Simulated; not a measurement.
F₂H₃NSi···H₂O

Input

```
crystal:
  periodic: [false, false, false]
  atoms:
    - {symbol: Si, position_ang: [-0.738685, -0.781535, -0.511045]}
    - {symbol: N, position_ang: [0.934367, -0.513312, -0.367621]}
    - {symbol: F, position_ang: [-1.109984, -2.219606, -1.073281]}
    - {symbol: F, position_ang: [-1.349364, -0.750654, 0.953126]}
    - {symbol: H, position_ang: [-1.354377, 0.230365, -1.375214]}
    - {symbol: H, position_ang: [0.679596, 1.318300, 0.681399]}
    - {symbol: O, position_ang: [0.271092, 2.146111, 0.968237]}
    - {symbol: H, position_ang: [1.442254, -0.195275, -1.179665]}
    - {symbol: H, position_ang: [1.503377, -1.135050, 0.188070]}
    - {symbol: H, position_ang: [-0.278279, 1.900458, 1.715993]}
basis:
  gaussian: {orbitals: def2-TZVPP}
hamiltonian: {xc: pbe0, dispersion: d4}
output: {orbitals: {seedname: orbitals}}
```

Run with:

```sh
dft run in.yaml --threads 4 --pin off --events-out ev --progress --plain --max-ram 9574MiB
```

The reactant side of a reaction path; geometry: PBE0-D4/def2-TZVP.

Level of theory: RKS PBE0-D4/def2-TZVPP.

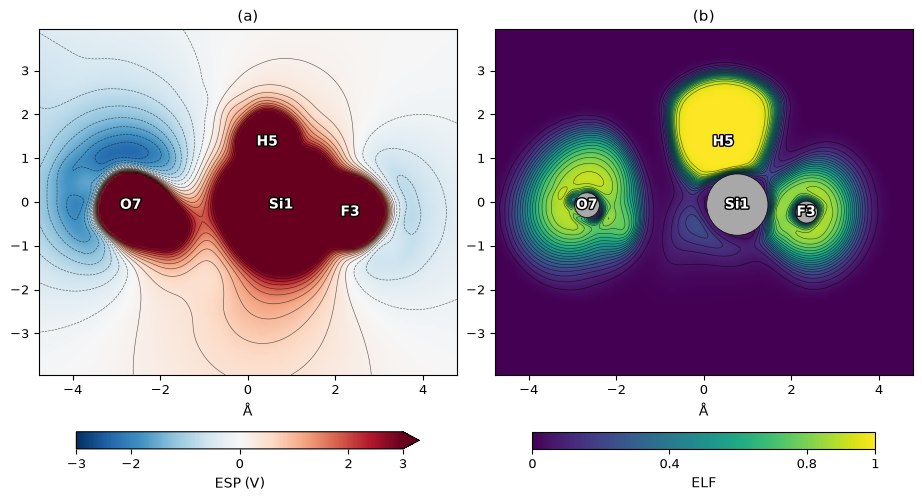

Figure 1. (a) electrostatic potential; (b) ELF on the plane of atoms F3, Si1 and H5. Grey discs cover the atomic cores in the ELF map.

Read the bonding off the picture.

- The section cuts through Si, F, H and O sites.
- Si–F (1.59 Å): the ELF peaks at about 0.85 in the valence shell of F, 0.6 Å from its nucleus, and is about 0.50 at the midpoint.
- Si–H (1.47 Å): the ELF climbs to about 1 towards the hydrogen, as it does in any bond to H.
- The ELF also peaks beside F3 and O7, away from the bonds: lone-pair regions.
- Outside the dense part of the complex the potential is most negative (−2.3 V) near O7.

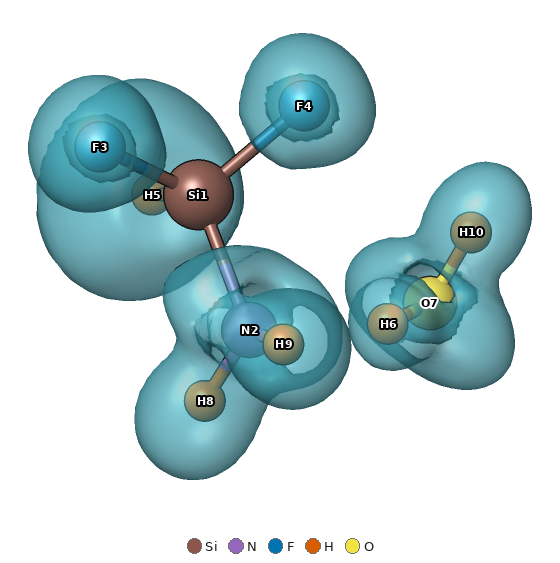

Figure 2. Isosurface of the ELF at 0.75 (cyan), seen at an oblique angle. Core shells and regions of very low density are left out.

Where are the electrons localised?

The surface consists of one region around a hydrogen nucleus, two regions wrapped around F (its lone pairs, merged into a ring or cap), one joined region spread over several atoms (H, N), in which their bonds and any lone pairs are merged and one joined region spread over several atoms (H, O), in which their bonds and any lone pairs are merged. Profiles from the grid: N2···H6 (2.13 Å): the ELF dips to about 0.10 between them: by its geometry a hydrogen bond between the two molecules, with no shared pair.

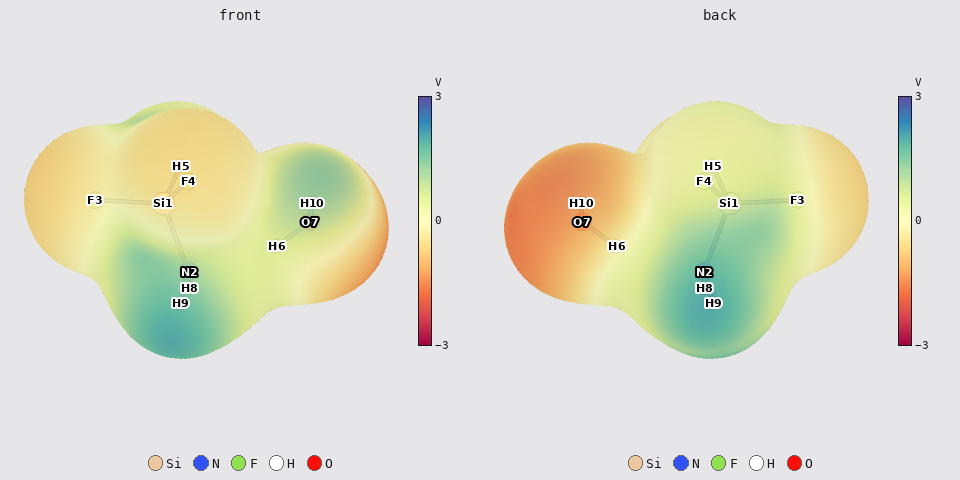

Figure 3. The electrostatic potential painted on the density surface at 0.001 e/bohr³, seen from the front and from behind; the colour scale runs from red (negative) to blue (positive).

Which sites attract a positive test charge, and which a negative one?

A positive charge is drawn to the negative regions and a negative charge to the positive ones. The most negative region (about −1.7 V) lies over O7, the most positive (about +2.0 V) over H8 and H9. O7 is a likely acceptor of a hydrogen bond.

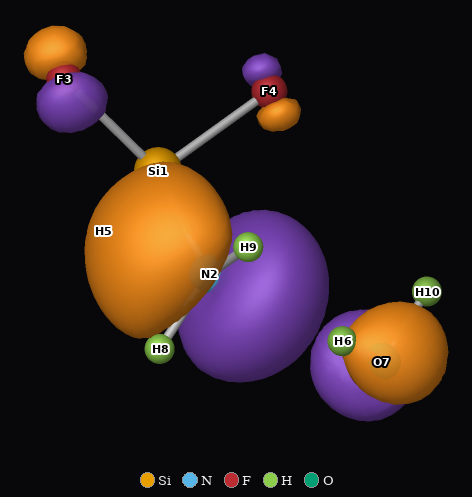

Figure 4. The HOMO−1 at ±0.15 Å⁻³ᐟ² (orange and purple are the two phases), seen at an oblique angle.

Where does this orbital lie, and at what energy?

It lies mainly on N2 (about 60 %) and O7 (about 15 %). Its energy is −8.93 eV.

A run of the PBE0-D4/def2-TZVPP calculation behind this (10 atoms in its input) needed 2.4 s on 4 threads of Arm Neoverse V1. The host was shared with other jobs. The program was a development build.
